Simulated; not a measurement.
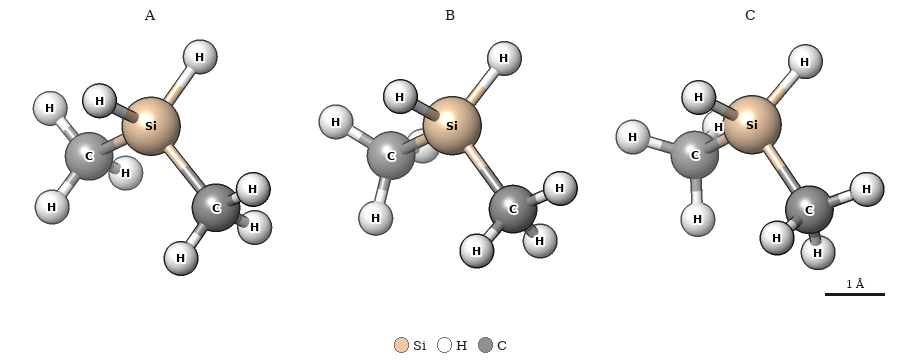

3 geometries from one relaxation of C₂H₈Si, in shuffled order. Style: ball-and-stick. Shown from a free direction.

The run prepares the start of a later molecular dynamics calculation, from a guessed geometry.

Level of theory: RKS LDA/6-31G* in the program. (no spin polarisation; force threshold 0.02 eV/Å; at most 40 steps)

Put them in the order of the run, from the start to the converged end.

C, B, A. They are steps 0, 3, 9, at +0.182 eV, +0.042 eV relative to the last. The energy falls by 0.182 eV in 8 accepted moves (9 points after the start). The largest force component goes from 0.86 to 0.0075 eV/Å. The line search rejected the trial step at point 4 of the run, counted from 0. An H atom moves most after the best rigid fit: 0.92 Å. By element the largest moves are H 0.92 Å, C 0.13 Å, Si 0.03 Å. Some distances before and after: H–Si 1.460 → 1.507 Å, C–H 1.110 → 1.105 Å. Among the angles between lasting bonds that change: H–Si–H 109.5° → 107.0°, C–Si–C 109.5° → 111.5°. Among other motions, groups turn about C–Si by about 50°, C–Si by about 35°. The run took 13 s on 1 thread of Arm Neoverse V2, with other jobs on the host, peak memory 0.1 GiB.
